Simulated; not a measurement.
**ZnCd2Se3: one candidate of a structure search**

Where does this trial cell of ZnCd2Se3 go when cell and atoms are let free?

Program: an electronic-structure code. Level of theory: DFT PBE, scalar-relativistic, plane waves, PAW. These are calculated values, not measurements.

### 1 The structure to begin with

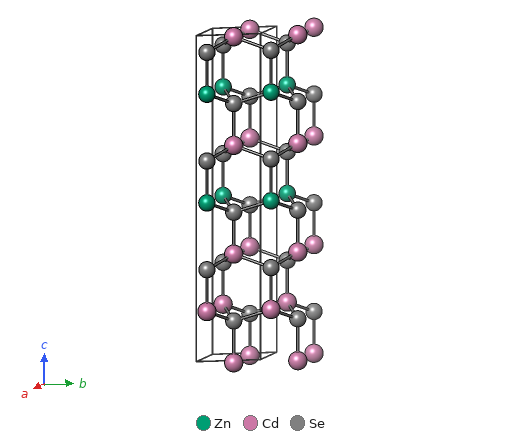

Start, viewed slightly off an axis; zinc teal, cadmium pink, selenium grey. 2×2×1 cells are drawn. Atoms on the faces are drawn again on the opposite ones.

As a file:

```cif
data_structure
_symmetry_space_group_name_H-M 'P 1'
_symmetry_Int_Tables_number 1
_cell_length_a 4.1049
_cell_length_b 4.1049
_cell_length_c 20.2050
_cell_angle_alpha 90.000
_cell_angle_beta 90.000
_cell_angle_gamma 120.000
_cell_volume 294.85
loop_
_atom_site_label
_atom_site_type_symbol
_atom_site_fract_x
_atom_site_fract_y
_atom_site_fract_z
_atom_site_occupancy
Zn1 Zn 0.66667 0.33333 0.50000 1
Zn2 Zn 0.66667 0.33333 0.83333 1
Cd1 Cd 0.33333 0.66667 0.00000 1
Cd2 Cd 0.33333 0.66667 0.33333 1
Cd3 Cd 0.33333 0.66667 0.66667 1
Cd4 Cd 0.66667 0.33333 0.16667 1
Se1 Se 0.33333 0.66667 0.12833 1
Se2 Se 0.33333 0.66667 0.46167 1
Se3 Se 0.33333 0.66667 0.79500 1
Se4 Se 0.66667 0.33333 0.29500 1
Se5 Se 0.66667 0.33333 0.62833 1
Se6 Se 0.66667 0.33333 0.96167 1
```

The start is an ordering of an alloy on its end members' structure types: elements ordered on the sites of the ZnSe type, Zn/Cd on Zn (P3m1, No. 156).

### 2 The guess as it stands, on a coarse mesh

Contents of input.yaml:

```yaml
crystal:
  lattice:
    - [4.10493775, 0.0, 0.0]
    - [-2.05246887, 3.55498037, 0.0]
    - [0.0, 0.0, 20.20496044]
  atoms:
    - { symbol: Zn, position: [0.66666667, 0.33333333, 0.5] }
    - { symbol: Zn, position: [0.66666667, 0.33333333, 0.83333333] }
    - { symbol: Cd, position: [0.33333333, 0.66666667, 0.0] }
    - { symbol: Cd, position: [0.33333333, 0.66666667, 0.33333333] }
    - { symbol: Cd, position: [0.33333333, 0.66666667, 0.66666667] }
    - { symbol: Cd, position: [0.66666667, 0.33333333, 0.16666667] }
    - { symbol: Se, position: [0.33333333, 0.66666667, 0.12833333] }
    - { symbol: Se, position: [0.33333333, 0.66666667, 0.46166666] }
    - { symbol: Se, position: [0.33333333, 0.66666667, 0.795] }
    - { symbol: Se, position: [0.66666667, 0.33333333, 0.295] }
    - { symbol: Se, position: [0.66666667, 0.33333333, 0.62833333] }
    - { symbol: Se, position: [0.66666667, 0.33333333, 0.96166666] }
basis:
  ecutwfc: 420
kpoints:
  mp_grid: { grid: [6, 6, 1] }
hamiltonian:
  xc: pbe
scf:
  occupations: { method: gaussian, width: 0.1 }
  lower_state_search: "off"
output:
  forces: true
  stress: true
  eigenvalues: true
```

Launch:

```sh
> dft run input.yaml --threads 1 --pin off --max-ram 2560MiB --backend cpu --events-out ev --progress --plain --runs-dir out
```

The program printed:

```text
[... 37 lines left out ...]
SCF 1 converged in 8 iterations: F = -72476.649160 eV  dr2 = 3.02e-8
SCF converged after 8 iterations
Free energy (F): -72476.649160 eV
Harris-Foulkes:  -72476.649160 eV  (|F-HF|=4.27e-8)
Internal energy: -72476.649160 eV  (E = F + TS)
E sigma→0 (E₀):  -72476.649160 eV
Fermi energy:    8.842379 eV
--- Per-component energies (eV) ---
  E_band       = -4158.009456
  E_kinetic    = 3008.196963
  E_local      = -34617.890719  (includes V_loc(G=0)·N_el)
  E_nonlocal   = -2213.495183
  E_hartree    = 16445.478001
  E_xc         = -1613.461407
  E_vxc        = -1588.918945  (∫ρ·V_xc dr)
  E_paw        = -31455.397134  (= ΣΔE_a)
  E_vpaw       = -1636.862279  (= ΣTr[D̂ρ^β])
  E_aug_tail   = -0.004213  (compensation charges beyond the density's cutoff)
  E_ewald      = -22030.075468
  E_smearing   = -0.000000  (= −TS)
  E_closure    = 0.000000  (closes the sum)
  Σ components = -72476.649160   (vs F -72476.649160, Δ=0.00e0)
--- Forces (eV/Å), atoms counted from 1 ---
  atom   1  Zn     0.00000000    -0.00000000     0.34336694
  atom   2  Zn    -0.00000000    -0.00000000     0.34167292
  atom   3  Cd     0.00000000     0.00000000     0.41933314
  atom   4  Cd     0.00000000     0.00000000     0.50974975
  atom   5  Cd     0.00000000     0.00000000     0.42534583
  atom   6  Cd     0.00000000    -0.00000000     0.50456508
  atom   7  Se    -0.00000000     0.00000000    -0.50817216
  atom   8  Se     0.00000000     0.00000000     0.77656314
  atom   9  Se     0.00000000     0.00000000     0.77302000
  atom  10  Se    -0.00000000    -0.00000000    -0.50187034
  atom  11  Se    -0.00000000    -0.00000000    -1.54111332
  atom  12  Se    -0.00000000    -0.00000000    -1.54240872
  max |Σ_I F_I| component: 5.23e-5 eV/Å
--- Stress (GPa, compression-positive) ---
        9.581007       0.000000       0.000000
        0.000000       9.581007      -0.000000
        0.000000      -0.000000       5.930551
  P = ⅓ Tr σ = 8.3642 GPa (83.642 kbar)
--- Band table (eV; the first three rows and the last of 7) ---
  k-point 0: bands = ["-93.5605", "-93.5458", "-93.5164", "-93.5031", "-54.6364", "-54.6364", "-54.6316", "-54.6225", "-54.6225", "-54.6159", "-54.5919", "-54.5919", "-54.5877", "-54.5794", "-54.5794", "-54.5735", "-38.6350", "-38.6350", "-38.6329", "-38.6329", "-38.6234", "-38.6231", "-38.6231", "-38.6213", "-38.6211", "-38.6211", "-38.5497", "-38.5497", "-38.5446", "-38.5446", "-38.5385", "-38.5373", "-38.5373", "-38.5341", "-38.5327", "-38.5327", "-38.5078", "-38.5078", "-38.5028", "-38.5028", "-38.4986", "-38.4977", "-38.4977", "-38.4941", "-38.4931", "-38.4931", "-4.9685", "-4.8009", "-4.7960", "-4.5966", "-4.4579", "-4.3431", "-0.0710", "-0.0710", "-0.0353", "-0.0353", "-0.0004", "-0.0004", "0.0168", "0.0168", "0.0776", "0.3042", "0.3673", "0.4486", "0.4486", "0.4950", "0.4950", "0.5093", "0.5093", "0.5457", "0.5457", "0.6847", "1.7833", "1.7833", "1.7863", "1.7863", "1.8905", "2.0152", "2.0687", "2.0687", "2.0714", "2.0714", "3.3839", "4.4294", "4.4837", "6.4732", "6.5163", "7.4084", "7.4084", "7.5349", "7.5349", "7.7257", "7.7257", "8.0964", "8.0964", "8.1728", "8.1728", "8.2863", "8.3781", "8.3781", "9.2993", "10.4038", "10.4616", "10.7883", "10.8684", "10.9492", "13.8469", "13.9534", "14.0314", "14.0314", "14.1390", "14.1390", "14.3663", "14.4398", "14.4398", "14.9191"]
  k-point 1: bands = ["-93.5605", "-93.5458", "-93.5164", "-93.5031", "-54.6365", "-54.6364", "-54.6316", "-54.6226", "-54.6225", "-54.6159", "-54.5921", "-54.5920", "-54.5877", "-54.5795", "-54.5794", "-54.5735", "-38.6350", "-38.6349", "-38.6329", "-38.6329", "-38.6233", "-38.6231", "-38.6231", "-38.6213", "-38.6211", "-38.6211", "-38.5498", "-38.5497", "-38.5447", "-38.5446", "-38.5385", "-38.5373", "-38.5373", "-38.5341", "-38.5327", "-38.5327", "-38.5079", "-38.5078", "-38.5029", "-38.5028", "-38.4985", "-38.4977", "-38.4977", "-38.4940", "-38.4931", "-38.4930", "-4.8563", "-4.6945", "-4.6906", "-4.5220", "-4.3675", "-4.2718", "-0.0175", "-0.0114", "0.0211", "0.0241", "0.0579", "0.0617", "0.0731", "0.0777", "0.1299", "0.3148", "0.3829", "0.4302", "0.4470", "0.4813", "0.4958", "0.5097", "0.5222", "0.5256", "0.5489", "0.7794", "1.8001", "1.8032", "1.8143", "1.8172", "1.9182", "2.0109", "2.0647", "2.0690", "2.0718", "2.0817", "3.5870", "4.4827", "4.5104", "5.9172", "5.9585", "6.2016", "6.5502", "6.6195", "6.8354", "7.0329", "7.1985", "7.3344", "7.4597", "7.5117", "7.7713", "7.8496", "8.0590", "8.0955", "10.6237", "11.2719", "11.4272", "11.6520", "11.8157", "11.9642", "13.3823", "13.4430", "13.5860", "13.8275", "13.9380", "14.4935", "14.5212", "14.5462", "14.7109", "14.7413"]
  k-point 2: bands = ["-93.5605", "-93.5458", "-93.5164", "-93.5031", "-54.6368", "-54.6365", "-54.6316", "-54.6229", "-54.6226", "-54.6159", "-54.5923", "-54.5920", "-54.5877", "-54.5798", "-54.5795", "-54.5735", "-38.6350", "-38.6349", "-38.6329", "-38.6328", "-38.6233", "-38.6232", "-38.6231", "-38.6213", "-38.6211", "-38.6211", "-38.5499", "-38.5497", "-38.5448", "-38.5446", "-38.5384", "-38.5373", "-38.5372", "-38.5341", "-38.5327", "-38.5327", "-38.5080", "-38.5078", "-38.5030", "-38.5028", "-38.4985", "-38.4978", "-38.4977", "-38.4940", "-38.4931", "-38.4930", "-4.6184", "-4.4946", "-4.4531", "-4.3724", "-4.1736", "-4.1281", "0.0774", "0.0785", "0.1394", "0.1464", "0.1692", "0.1999", "0.2155", "0.2434", "0.3086", "0.3607", "0.3896", "0.4142", "0.4661", "0.5094", "0.5108", "0.5250", "0.5622", "0.6478", "0.6713", "0.9467", "1.8595", "1.8715", "1.8736", "1.8773", "1.9846", "2.0140", "2.0765", "2.0791", "2.0795", "2.1268", "3.7734", "3.9350", "3.9766", "4.5024", "4.5533", "4.8115", "5.2371", "5.9007", "5.9451", "6.3933", "6.6161", "6.6857", "7.1888", "7.2080", "7.2476", "7.2736", "7.3723", "7.5690", "11.0696", "11.3137", "11.4322", "11.8170", "11.8974", "12.1099", "13.1977", "13.2487", "13.4483", "13.7756", "13.8564", "14.3984", "14.9847", "15.5382", "15.6403", "15.7435"]
  k-point 6: bands = ["-93.5605", "-93.5458", "-93.5164", "-93.5031", "-54.6368", "-54.6368", "-54.6316", "-54.6229", "-54.6228", "-54.6158", "-54.5923", "-54.5923", "-54.5876", "-54.5798", "-54.5797", "-54.5735", "-38.6349", "-38.6349", "-38.6328", "-38.6328", "-38.6232", "-38.6232", "-38.6231", "-38.6212", "-38.6211", "-38.6211", "-38.5498", "-38.5498", "-38.5448", "-38.5447", "-38.5384", "-38.5373", "-38.5372", "-38.5341", "-38.5327", "-38.5326", "-38.5080", "-38.5079", "-38.5030", "-38.5030", "-38.4985", "-38.4978", "-38.4977", "-38.4940", "-38.4931", "-38.4930", "-4.4014", "-4.3956", "-4.2629", "-4.2581", "-4.0211", "-4.0125", "0.0861", "0.1901", "0.2121", "0.2165", "0.2454", "0.2706", "0.3566", "0.4039", "0.4049", "0.4188", "0.4193", "0.4269", "0.4409", "0.4491", "0.4678", "0.4955", "0.9875", "1.0047", "1.0696", "1.0839", "1.8921", "1.9026", "1.9907", "2.0056", "2.0135", "2.0168", "2.0470", "2.0504", "2.2273", "2.2430", "3.6265", "3.6454", "3.6681", "3.7107", "3.8991", "3.9791", "4.6406", "4.9513", "5.0007", "5.6982", "5.7303", "6.1486", "6.1544", "6.1636", "6.7677", "6.8013", "6.8250", "6.8518", "12.1471", "12.4211", "12.4416", "12.6956", "12.7204", "13.3222", "13.3770", "13.3800", "13.8166", "14.7297", "14.9531", "15.0951", "15.1144", "15.1712", "15.2021", "15.5126"]
```

Wall time 33 s (1 thread of AMD EPYC (Zen 3), shared host); peak memory 0.67 GiB.

The probe gives pressure 8.4 GPa, largest force 1.54 eV/Å, gap on this mesh 0.92 eV. A cheap, loose relaxation comes first.

(Part 1 of 3 ends here.)
